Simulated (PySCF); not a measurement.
**C$_{5}$H$_{10}$Br (SMILES C[C](C)CCBr) (doublet): density, localisation and related maps**

```yaml
atoms:
  - { symbol: C, position_ang: [-1.0098, 1.4168, -0.3406] }
  - { symbol: C, position_ang: [-0.5887, 0.0048, -0.1660] }
  - { symbol: C, position_ang: [-1.4071, -0.8954, 0.6849] }
  - { symbol: C, position_ang: [0.7006, -0.4717, -0.7198] }
  - { symbol: C, position_ang: [1.8216, -0.1101, 0.2605] }
  - { symbol: Br, position_ang: [3.5785, -0.7307, -0.3737] }
  - { symbol: H, position_ang: [-2.0779, 1.4755, -0.5595] }
  - { symbol: H, position_ang: [-0.4603, 1.8979, -1.1471] }
  - { symbol: H, position_ang: [-0.8492, 2.0023, 0.5731] }
  - { symbol: H, position_ang: [-2.1990, -1.3767, 0.0987] }
  - { symbol: H, position_ang: [-0.8018, -1.6896, 1.1188] }
  - { symbol: H, position_ang: [-1.8979, -0.3426, 1.4863] }
  - { symbol: H, position_ang: [0.9166, -0.0025, -1.6840] }
  - { symbol: H, position_ang: [0.6876, -1.5560, -0.8563] }
  - { symbol: H, position_ang: [1.6691, -0.5810, 1.2303] }
  - { symbol: H, position_ang: [1.9100, 0.9680, 0.3830] }
```

Geometry: GFN2-xTB.

Computed with UKS B3LYP, def2-TZVP-core on Br, pcH-1 on C H, non-relativistic, mean-field spin-orbit, GIAO in PySCF.

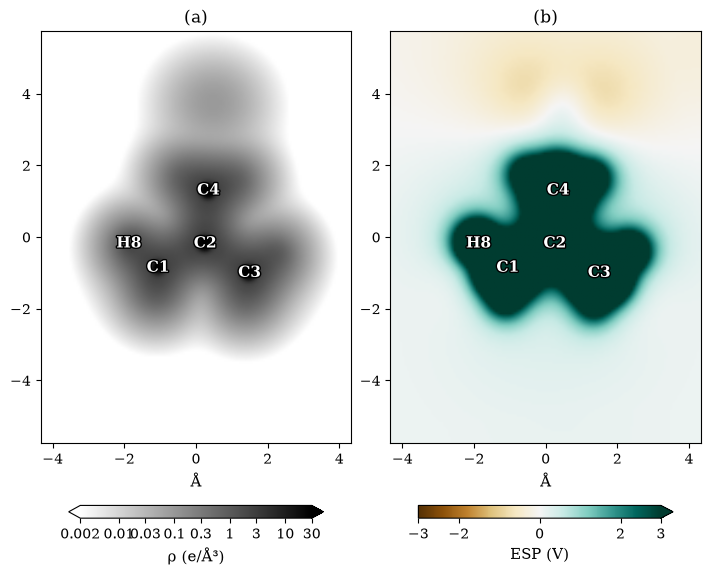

Figure 1. (a) total electron density; (b) molecular electrostatic potential on the plane of atoms C3, C2 and C4.

### What does the map show?

The plane passes through C and H nuclei. C–C (1.48 Å): ρ is about 1.8 e/Å³ halfway. C–H (1.09 Å): ρ is about 2 e/Å³ halfway. Outside the dense part of the molecule the potential is most negative (−0.8 V) near Br6, which lies off the plane.

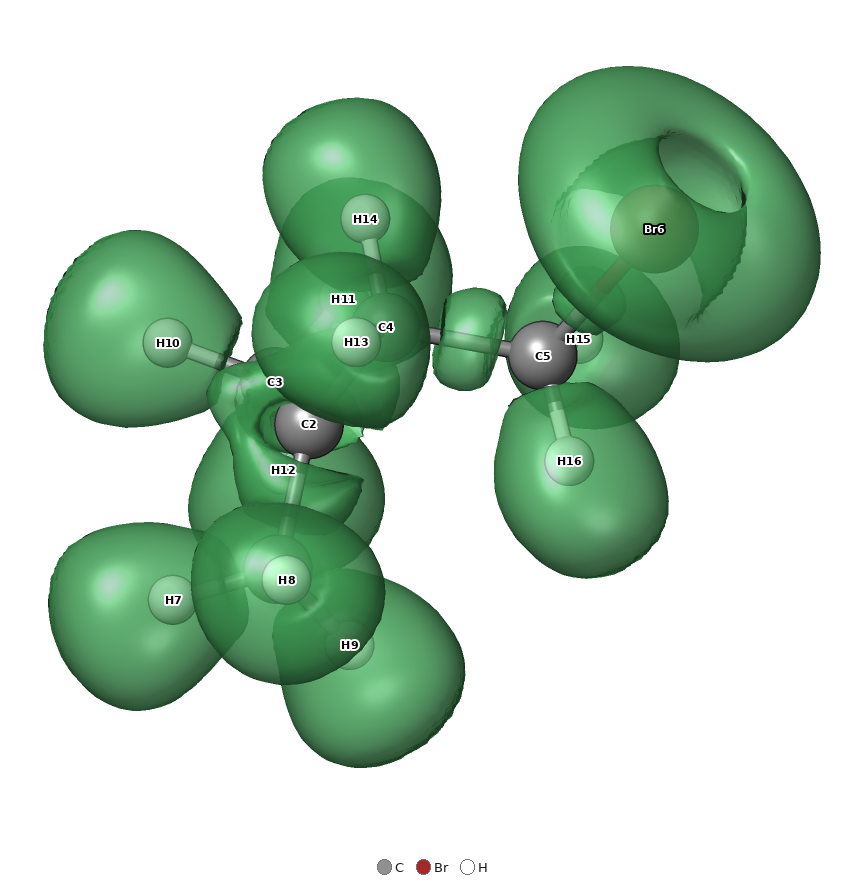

Figure 2. Isosurface of the electron localisation function at 0.75 (green), seen at an oblique angle. Only the valence region is drawn (cores and ρ < 0.01 e/Å³ removed).

### What do the ELF domains correspond to?

The surface consists of one region between bonded Br–C atoms (shared pairs), one region between bonded C–C atoms (shared pairs), ten regions around hydrogen nuclei, one region on C in which the atom's valence shell and bonds are merged and one ring or bowl of non-bonding electrons around Br. Profiles from the grid: C–C (1.48 Å): the ELF peaks at about 0.95 between the atoms, as expected for a covalent bond. C–Br (1.97 Å): the ELF peaks at about 0.85 between the atoms (a shared electron pair).

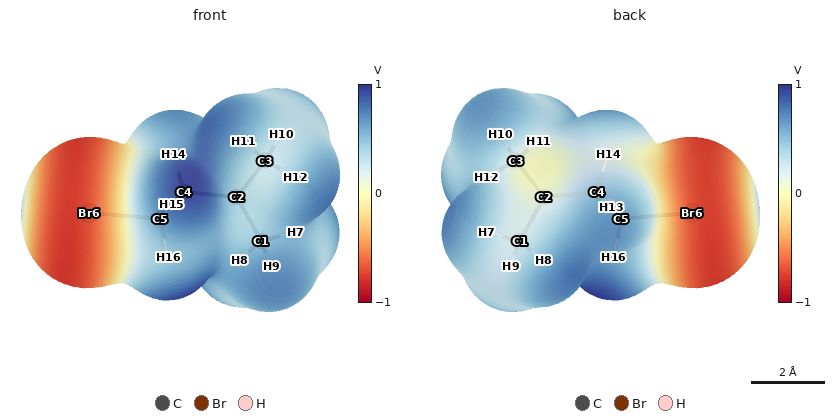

Figure 3. The electrostatic potential painted on the density surface at 0.002 e/bohr³, seen from the front and from behind; red is negative and blue positive.

### Which sites attract a positive test charge, and which a negative one?

A positive charge is drawn to the negative regions and a negative charge to the positive ones. The most negative region (about −0.8 V) lies over Br6, the most positive (about +1.0 V) over H15 and H16. Br6 shows a σ-hole: about +0.3 V at the tip opposite its bond, against about −0.7 V on its flanks.

Timing: the PySCF run behind this (16 atoms in its input) took 2.7 min (wall time) on one thread of Arm Neoverse V1, with a peak memory of 1.3 GiB. The host was shared with other jobs.
